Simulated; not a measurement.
## Molecular dynamics of Tc (part 1 of 4)

- system: Tc (slab, 18 atoms in the cell)
- method: DFT PBE-D3(BJ), scalar-relativistic, plane waves, PAW, no spin polarisation

The input holds or restrains some coordinates. It belongs to a series of runs on one base structure; here: dynamics from the start. Figures and captions count atoms from 1; the log counts them from 0 in places.

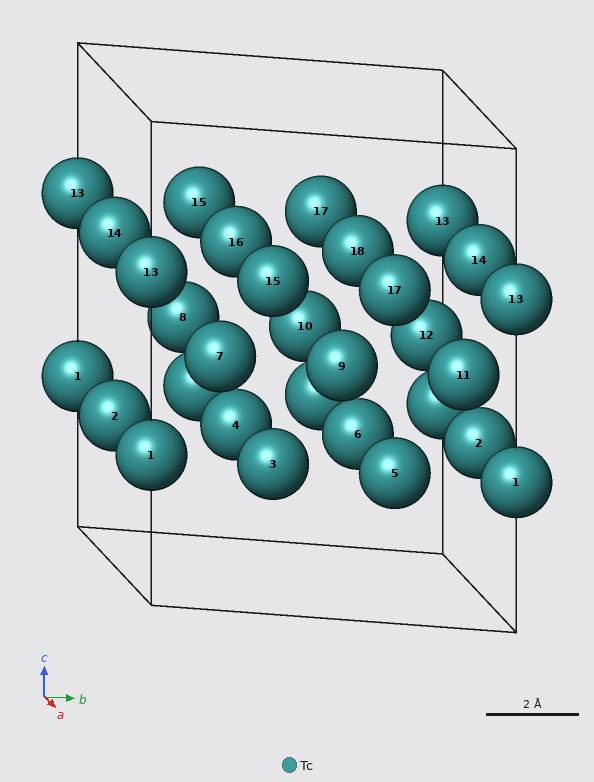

The structure as given in the input (spheres-only view of the cell of the calculation, with the vacuum cut short, seen slightly off an axis; atoms are numbered from 1 in the order of the input). An atom can appear more than once, as a periodic image.

Input file
```yaml
accuracy: low
crystal:
  lattice:
    - [5.48, 0.0, 0.0]
    - [4.11, 7.118729, 0.0]
    - [0.0, 0.0, 15.39496]
  atoms:
    - { symbol: Tc, position: [0.0, 0.0, 0.06495628] }
    - { symbol: Tc, position: [0.5, 0.0, 0.06495628] }
    - { symbol: Tc, position: [0.0, 0.33333333, 0.06495628] }
    - { symbol: Tc, position: [0.5, 0.33333333, 0.06495628] }
    - { symbol: Tc, position: [0.0, 0.66666667, 0.06495628] }
    - { symbol: Tc, position: [0.5, 0.66666667, 0.06495628] }
    - { symbol: Tc, position: [-0.1666667, 0.2222222, 0.20323752] }
    - { symbol: Tc, position: [0.3333333, 0.2222222, 0.20323752] }
    - { symbol: Tc, position: [-0.1666667, 0.55555554, 0.20323752] }
    - { symbol: Tc, position: [0.3333333, 0.55555554, 0.20323752] }
    - { symbol: Tc, position: [-0.1666667, 0.88888887, 0.20323752] }
    - { symbol: Tc, position: [0.3333333, 0.88888887, 0.20323752] }
    - { symbol: Tc, position: [1.0e-08, -4.0e-08, 0.34151056] }
    - { symbol: Tc, position: [0.50000001, -4.0e-08, 0.34151056] }
    - { symbol: Tc, position: [1.0e-08, 0.33333329, 0.34151056] }
    - { symbol: Tc, position: [0.50000001, 0.33333329, 0.34151056] }
    - { symbol: Tc, position: [1.0e-08, 0.66666663, 0.34151056] }
    - { symbol: Tc, position: [0.50000001, 0.66666663, 0.34151056] }
basis:
  ecutwfc: 600.0
kpoints:
  mp_grid: { grid: [3, 2, 1] }
hamiltonian:
  xc: pbe
  dispersion: d3bj
scf:
  occupations: { method: fermi_dirac, width: 0.1 }
  lower_state_search: "off"
md:
  timestep: 4.5
  n_steps: 150
  ensemble: nvt_nose_hoover
  temperature: 900.0
  initial_velocities: maxwell_boltzmann
  seed: 116937
  nose_hoover: { tau: 100.0, chain_length: 3 }
  constraints: [{ sites: [0, 1, 2, 3, 4, 5] }]
```

Run as:
```bash
dft run input.yaml --threads 4 --pin off --max-ram 10240MiB --backend cpu --events-out ev --progress --plain --runs-dir out
```

What the program printed
```
Warning: md: disabling space-group detection — thermal motion breaks the input geometry's symmetry, so no spatial operation reduces the k-mesh or symmetrises the density; time reversal is kept, so that k and −k are solved as one point where they differ and the mesh holds both, and exact exchange and, on two spinor components, a DFT+U term hold to it where the run has them: on two components no moment then forms, and a state that bears one, which a typed moment (crystal.atoms[].spin; refused beside efield: under a hybrid functional) reaches, can lie lower, under hf by electronvolts; crystal.symmetry.detect: false (a key that needs symmetry detection or time reversal refuses this as the deck is read) with time_reversal: false beside it drops time reversal too
Engine: dft, x86_64-unknown-linux-gnu
Pseudopotentials: kind: paw
Pseudopotential: Tc, paw, valence charge 15, recommended cutoff 500 eV (normal), Tc.paw
Functional definition: PBE
  parameter kappa = 0.804
  parameter beta = 0.06672455060314922
  exchange = pbe_x(kappa = kappa, mu = beta*pi^2/3)
  correlation = pbe_c(beta = beta)
Crystal: 18 atoms, lattice volume = 600.567 Å³
Basis set: ecut = 600 eV, 20009 PW (Γ), exchange–correlation on 90×144×250 points (8 copies of the dense FFT grid, shifted against one another)
Bands: 162, of which v1, the nominal top of the filled ones, is band 135 counted from 1 (134 counted from 0)
Symmetry: 1 space group operations
k-points: 4 of 6 (time reversal used)
Non-local potential: Tc, projectors of the file, l = 0: 3, l = 1: 3, l = 2: 2, l = 3: 2
PAW form: soft (Blöchl's): semilocal exchange-correlation on the pseudo side does not see the compensation charge
PAW one-centre angular grid: Tc, 590 points (default); XC on 64 Gauss nodes
Initial density: superposition of atomic densities (neutral atoms: chi_scale 0, normalization atom)
Initial wavefunctions: pseudopotential atomic-orbital guess
Functional: x = pbe(κ = 0.804, μ = 0.2195149727645171), c = pbe(β = 0.06672455060314922)
SCF iter   1: F=—  HF=-97173.337710 eV  |F-HF|=—  |Δ(HF+E_count)|=         —  Δρ=4.73e-2  dr2=1.06e2  ethr=3.10e-3  ⟨swp⟩=8.5  Hψ=3026  notcnv=0
preconditioner: auto → LDOS  [metal: Δε(μ)=0.052 eV  Ē_g=4.307 eV  σ=0.100 eV  W_gap=0.13  n_scr=136 (ndim 8)  ℏωp=17.0 eV  f_vac=0.464  D(μ)=31.60/eV (n_scr^D=284)  β→1.0]
SCF iter   2: F=—  HF=-97161.384360 eV  |F-HF|=—  |Δ(HF+E_count)|=    1.20e1  Δρ=3.30e-2  dr2=1.61e1  ethr=3.10e-3  ⟨swp⟩=4.5  Hψ=1691  notcnv=0
SCF iter   3: F=—  HF=-97159.930723 eV  |F-HF|=—  |Δ(HF+E_count)|=    1.45e0  Δρ=8.92e-3  dr2=1.74e0  ethr=3.10e-3  ⟨swp⟩=4.2  Hψ=1634  notcnv=0
SCF iter   4: F=—  HF=-97159.729478 eV  |F-HF|=—  |Δ(HF+E_count)|=   2.01e-1  Δρ=1.70e-3  dr2=2.60e-2  ethr=6.46e-4  ⟨swp⟩=2.0  Hψ=877  notcnv=0
SCF iter   5: F=—  HF=-97159.733265 eV  |F-HF|=—  |Δ(HF+E_count)|=   3.79e-3  Δρ=6.93e-4  dr2=3.11e-3  ethr=9.62e-6  ⟨swp⟩=3.0  Hψ=1263  notcnv=0
SCF iter   6: F=—  HF=-97159.732755 eV  |F-HF|=—  |Δ(HF+E_count)|=   5.10e-4  Δρ=1.99e-4  dr2=4.21e-4  ethr=1.15e-6  ⟨swp⟩=2.2  Hψ=1097  notcnv=0
SCF iter   7: F=—  HF=-97159.732727 eV  |F-HF|=—  |Δ(HF+E_count)|=   2.74e-5  Δρ=6.01e-5  dr2=3.49e-5  ethr=1.56e-7  ⟨swp⟩=2.0  Hψ=898  notcnv=0
SCF iter   8: F=—  HF=-97159.732790 eV  |F-HF|=—  |Δ(HF+E_count)|=   6.24e-5  Δρ=1.69e-5  dr2=5.60e-6  ethr=1.29e-8  ⟨swp⟩=2.2  Hψ=956  notcnv=0
SCF iter   9: F=—  HF=-97159.731310 eV  |F-HF|=—  |Δ(HF+E_count)|=   1.48e-3  Δρ=3.56e-6  dr2=1.02e-7  ethr=2.07e-9  ⟨swp⟩=2.8  Hψ=862  notcnv=0
SCF iter  10: F=—  HF=-97159.731310 eV  |F-HF|=—  |Δ(HF+E_count)|=   2.73e-8  Δρ=1.01e-6  dr2=1.95e-8  ethr=6.67e-12  ⟨swp⟩=6.2  Hψ=2780  notcnv=0
SCF iter  11: F=-97159.731310 eV  HF=-97159.731310 eV  |F-HF|=1.75e-10  |Δ(HF+E_count)|=  9.17e-10  Δρ=2.80e-7  dr2=4.05e-10  ethr=6.67e-12  ⟨swp⟩=4.8  Hψ=1725  notcnv=0
SCF 1 converged in 11 iterations: F = -97159.731310 eV  dr2 = 4.05e-10
  greatest PAW one-centre occupation: 0.990 electrons in one spin orbital (limit 2), on the Tc atom at site 9 (counted from 0), in its partial waves of l = 0
md step     0: t =     0.00 fs  T =   900.0 K  F+E_penalty+E_count = -97159.73130960 eV  E_kin = 1.396008 eV  conserved = -97158.33530162 eV  (11 SCF iters)
Initial density: handed on by an earlier stage of this run
Initial wavefunctions: those handed on with the density
iter 1 solved again at ethr=4.36e-5 eV; its pass at ethr=3.10e-3 eV (dr2=1.18e-1 eV) is discarded
SCF iter   1: F=—  HF=-97159.728562 eV  |F-HF|=—  |Δ(HF+E_count)|=         —  Δρ=2.75e-3  dr2=1.17e-1  ethr=4.36e-5  ⟨swp⟩=2.0  Hψ=3690  notcnv=0
preconditioner: auto → LDOS  [metal: Δε(μ)=0.006 eV  Ē_g=3.834 eV  σ=0.100 eV  W_gap=0.02  n_scr=136 (ndim 8)  ℏωp=17.0 eV  f_vac=0.488  D(μ)=36.91/eV (n_scr^D=360)  β→1.0]
SCF iter   2: F=—  HF=-97159.716154 eV  |F-HF|=—  |Δ(HF+E_count)|=   1.24e-2  Δρ=1.12e-3  dr2=1.10e-2  ethr=4.32e-5  ⟨swp⟩=2.0  Hψ=900  notcnv=0
SCF iter   3: F=—  HF=-97159.715640 eV  |F-HF|=—  |Δ(HF+E_count)|=   5.15e-4  Δρ=4.84e-4  dr2=2.84e-3  ethr=4.06e-6  ⟨swp⟩=3.0  Hψ=1343  notcnv=0
SCF iter   4: F=—  HF=-97159.715185 eV  |F-HF|=—  |Δ(HF+E_count)|=   4.54e-4  Δρ=1.00e-4  dr2=1.23e-4  ethr=1.05e-6  ⟨swp⟩=2.2  Hψ=1058  notcnv=0
SCF iter   5: F=—  HF=-97159.715217 eV  |F-HF|=—  |Δ(HF+E_count)|=   3.17e-5  Δρ=2.74e-5  dr2=8.14e-6  ethr=4.55e-8  ⟨swp⟩=4.0  Hψ=1093  notcnv=0
SCF iter   6: F=—  HF=-97159.713727 eV  |F-HF|=—  |Δ(HF+E_count)|=   1.49e-3  Δρ=9.46e-6  dr2=1.09e-6  ethr=3.02e-9  ⟨swp⟩=3.5  Hψ=941  notcnv=0
SCF iter   7: F=—  HF=-97159.713727 eV  |F-HF|=—  |Δ(HF+E_count)|=   2.11e-7  Δρ=2.66e-6  dr2=7.01e-8  ethr=4.05e-10  ⟨swp⟩=2.8  Hψ=939  notcnv=0
SCF iter   8: F=-97159.713727 eV  HF=-97159.713727 eV  |F-HF|=6.02e-9  |Δ(HF+E_count)|=   7.35e-9  Δρ=8.14e-7  dr2=7.38e-9  ethr=6.67e-12  ⟨swp⟩=7.2  Hψ=2843  notcnv=0
SCF 2 converged in 8 iterations: F = -97159.713727 eV  dr2 = 7.38e-9
  greatest PAW one-centre occupation: 0.990 electrons in one spin orbital (limit 2), on the Tc atom at site 7 (counted from 0), in its partial waves of l = 0
md step     1: t =     4.50 fs  T =   888.7 K  F+E_penalty+E_count = -97159.71372718 eV  E_kin = 1.378505 eV  conserved = -97158.33523138 eV  (8 SCF iters, 17 dispersion substeps)
[... from here on the SCF iterations and repeated set-up lines of each step are left out, up to the last step ...]
md step     2: t =     9.00 fs  T =   855.0 K  F+E_penalty+E_count = -97159.66116134 eV  E_kin = 1.326148 eV  conserved = -97158.33511612 eV  (8 SCF iters, 17 dispersion substeps)
md step     3: t =    13.50 fs  T =   800.5 K  F+E_penalty+E_count = -97159.57614066 eV  E_kin = 1.241706 eV  conserved = -97158.33489904 eV  (8 SCF iters, 17 dispersion substeps)
md step     4: t =    18.00 fs  T =   728.6 K  F+E_penalty+E_count = -97159.46328793 eV  E_kin = 1.130143 eV  conserved = -97158.33448567 eV  (8 SCF iters, 17 dispersion substeps)
md step     5: t =    22.50 fs  T =   644.4 K  F+E_penalty+E_count = -97159.33041740 eV  E_kin = 0.999548 eV  conserved = -97158.33382599 eV  (6 SCF iters, 17 dispersion substeps)
md step     6: t =    27.00 fs  T =   555.4 K  F+E_penalty+E_count = -97159.18896051 eV  E_kin = 0.861434 eV  conserved = -97158.33297925 eV  (4 SCF iters, 17 dispersion substeps)
md step     7: t =    31.50 fs  T =   470.4 K  F+E_penalty+E_count = -97159.05288757 eV  E_kin = 0.729620 eV  conserved = -97158.33211148 eV  (4 SCF iters, 17 dispersion substeps)
md step     8: t =    36.00 fs  T =   398.3 K  F+E_penalty+E_count = -97158.93615213 eV  E_kin = 0.617774 eV  conserved = -97158.33143631 eV  (3 SCF iters, 17 dispersion substeps)
md step     9: t =    40.50 fs  T =   345.8 K  F+E_penalty+E_count = -97158.84951532 eV  E_kin = 0.536424 eV  conserved = -97158.33112694 eV  (3 SCF iters, 17 dispersion substeps)
md step    10: t =    45.00 fs  T =   316.3 K  F+E_penalty+E_count = -97158.79799353 eV  E_kin = 0.490588 eV  conserved = -97158.33124292 eV  (7 SCF iters, 17 dispersion substeps)
md step    11: t =    49.50 fs  T =   308.8 K  F+E_penalty+E_count = -97158.77995646 eV  E_kin = 0.478954 eV  conserved = -97158.33171114 eV  (4 SCF iters, 17 dispersion substeps)
md step    12: t =    54.00 fs  T =   319.0 K  F+E_penalty+E_count = -97158.78816209 eV  E_kin = 0.494857 eV  conserved = -97158.33236468 eV  (4 SCF iters, 17 dispersion substeps)
md step    13: t =    58.50 fs  T =   340.7 K  F+E_penalty+E_count = -97158.81219241 eV  E_kin = 0.528538 eV  conserved = -97158.33301349 eV  (4 SCF iters, 17 dispersion substeps)
md step    14: t =    63.00 fs  T =   367.3 K  F+E_penalty+E_count = -97158.84127778 eV  E_kin = 0.569776 eV  conserved = -97158.33351108 eV  (4 SCF iters, 17 dispersion substeps)
md step    15: t =    67.50 fs  T =   393.3 K  F+E_penalty+E_count = -97158.86657419 eV  E_kin = 0.610026 eV  conserved = -97158.33378510 eV  (3 SCF iters, 17 dispersion substeps)
md step    16: t =    72.00 fs  T =   414.9 K  F+E_penalty+E_count = -97158.88240064 eV  E_kin = 0.643621 eV  conserved = -97158.33383243 eV  (3 SCF iters, 17 dispersion substeps)
md step    17: t =    76.50 fs  T =   430.7 K  F+E_penalty+E_count = -97158.88643391 eV  E_kin = 0.667996 eV  conserved = -97158.33370009 eV  (3 SCF iters, 17 dispersion substeps)
md step    18: t =    81.00 fs  T =   440.5 K  F+E_penalty+E_count = -97158.87918201 eV  E_kin = 0.683257 eV  conserved = -97158.33345189 eV  (4 SCF iters, 17 dispersion substeps)
md step    19: t =    85.50 fs  T =   445.8 K  F+E_penalty+E_count = -97158.86316271 eV  E_kin = 0.691459 eV  conserved = -97158.33314070 eV  (4 SCF iters, 17 dispersion substeps)
md step    20: t =    90.00 fs  T =   448.7 K  F+E_penalty+E_count = -97158.84213185 eV  E_kin = 0.695914 eV  conserved = -97158.33280318 eV  (8 SCF iters, 17 dispersion substeps)
md step    21: t =    94.50 fs  T =   451.7 K  F+E_penalty+E_count = -97158.82049697 eV  E_kin = 0.700660 eV  conserved = -97158.33246631 eV  (4 SCF iters, 17 dispersion substeps)
md step    22: t =    99.00 fs  T =   457.7 K  F+E_penalty+E_count = -97158.80284477 eV  E_kin = 0.710025 eV  conserved = -97158.33215817 eV  (4 SCF iters, 17 dispersion substeps)
md step    23: t =   103.50 fs  T =   469.4 K  F+E_penalty+E_count = -97158.79343583 eV  E_kin = 0.728124 eV  conserved = -97158.33191498 eV  (3 SCF iters, 17 dispersion substeps)
md step    24: t =   108.00 fs  T =   488.8 K  F+E_penalty+E_count = -97158.79559121 eV  E_kin = 0.758238 eV  conserved = -97158.33177537 eV  (4 SCF iters, 17 dispersion substeps)
md step    25: t =   112.50 fs  T =   517.1 K  F+E_penalty+E_count = -97158.81103043 eV  E_kin = 0.802104 eV  conserved = -97158.33176784 eV  (4 SCF iters, 17 dispersion substeps)
md step    26: t =   117.00 fs  T =   554.0 K  F+E_penalty+E_count = -97158.83933856 eV  E_kin = 0.859307 eV  conserved = -97158.33190011 eV  (4 SCF iters, 17 dispersion substeps)
md step    27: t =   121.50 fs  T =   597.6 K  F+E_penalty+E_count = -97158.87775677 eV  E_kin = 0.927004 eV  conserved = -97158.33215120 eV  (3 SCF iters, 17 dispersion substeps)
md step    28: t =   126.00 fs  T =   644.8 K  F+E_penalty+E_count = -97158.92141979 eV  E_kin = 1.000106 eV  conserved = -97158.33247492 eV  (4 SCF iters, 17 dispersion substeps)
md step    29: t =   130.50 fs  T =   691.1 K  F+E_penalty+E_count = -97158.96402450 eV  E_kin = 1.071942 eV  conserved = -97158.33281218 eV  (3 SCF iters, 17 dispersion substeps)
md step    30: t =   135.00 fs  T =   731.9 K  F+E_penalty+E_count = -97158.99879246 eV  E_kin = 1.135270 eV  conserved = -97158.33310079 eV  (8 SCF iters, 17 dispersion substeps)
md step    31: t =   139.50 fs  T =   762.9 K  F+E_penalty+E_count = -97159.01953212 eV  E_kin = 1.183420 eV  conserved = -97158.33328662 eV  (4 SCF iters, 17 dispersion substeps)
md step    32: t =   144.00 fs  T =   781.0 K  F+E_penalty+E_count = -97159.02161293 eV  E_kin = 1.211349 eV  conserved = -97158.33333422 eV  (4 SCF iters, 17 dispersion substeps)
md step    33: t =   148.50 fs  T =   784.2 K  F+E_penalty+E_count = -97159.00267953 eV  E_kin = 1.216420 eV  conserved = -97158.33323288 eV  (4 SCF iters, 21 dispersion substeps)
md step    34: t =   153.00 fs  T =   772.8 K  F+E_penalty+E_count = -97158.96295868 eV  E_kin = 1.198735 eV  conserved = -97158.33299797 eV  (4 SCF iters, 21 dispersion substeps)
md step    35: t =   157.50 fs  T =   748.5 K  F+E_penalty+E_count = -97158.90517492 eV  E_kin = 1.161063 eV  conserved = -97158.33264988 eV  (4 SCF iters, 21 dispersion substeps)
md step    36: t =   162.00 fs  T =   714.7 K  F+E_penalty+E_count = -97158.83429059 eV  E_kin = 1.108559 eV  conserved = -97158.33219748 eV  (4 SCF iters, 21 dispersion substeps)
md step    37: t =   166.50 fs  T =   675.9 K  F+E_penalty+E_count = -97158.75722854 eV  E_kin = 1.048427 eV  conserved = -97158.33165844 eV  (4 SCF iters, 21 dispersion substeps)
md step    38: t =   171.00 fs  T =   637.8 K  F+E_penalty+E_count = -97158.68239466 eV  E_kin = 0.989374 eV  conserved = -97158.33109163 eV  (4 SCF iters, 21 dispersion substeps)
md step    39: t =   175.50 fs  T =   606.4 K  F+E_penalty+E_count = -97158.61862580 eV  E_kin = 0.940529 eV  conserved = -97158.33060416 eV  (4 SCF iters, 21 dispersion substeps)
md step    40: t =   180.00 fs  T =   586.5 K  F+E_penalty+E_count = -97158.57349328 eV  E_kin = 0.909774 eV  conserved = -97158.33031691 eV  (8 SCF iters, 21 dispersion substeps)
md step    41: t =   184.50 fs  T =   581.5 K  F+E_penalty+E_count = -97158.55144818 eV  E_kin = 0.901930 eV  conserved = -97158.33030956 eV  (4 SCF iters, 21 dispersion substeps)
md step    42: t =   189.00 fs  T =   591.5 K  F+E_penalty+E_count = -97158.55256764 eV  E_kin = 0.917509 eV  conserved = -97158.33058572 eV  (4 SCF iters, 21 dispersion substeps)
md step    43: t =   193.50 fs  T =   614.1 K  F+E_penalty+E_count = -97158.57242991 eV  E_kin = 0.952537 eV  conserved = -97158.33107302 eV  (4 SCF iters, 21 dispersion substeps)
md step    44: t =   198.00 fs  T =   644.4 K  F+E_penalty+E_count = -97158.60312859 eV  E_kin = 0.999483 eV  conserved = -97158.33165203 eV  (4 SCF iters, 21 dispersion substeps)
md step    45: t =   202.50 fs  T =   676.2 K  F+E_penalty+E_count = -97158.63504099 eV  E_kin = 1.048935 eV  conserved = -97158.33219472 eV  (4 SCF iters, 21 dispersion substeps)
md step    46: t =   207.00 fs  T =   703.7 K  F+E_penalty+E_count = -97158.65880948 eV  E_kin = 1.091544 eV  conserved = -97158.33259650 eV  (4 SCF iters, 21 dispersion substeps)
md step    47: t =   211.50 fs  T =   721.9 K  F+E_penalty+E_count = -97158.66701930 eV  E_kin = 1.119704 eV  conserved = -97158.33279762 eV  (4 SCF iters, 21 dispersion substeps)
```

Run time: the PBE-D3(BJ) dynamics run behind this (18 atoms in its input) took 23 min of wall time on 4 threads of Intel Xeon 6975P-C (Granite Rapids), with a peak memory of 2.9 GiB. The host was shared with other jobs. The program was a development build.
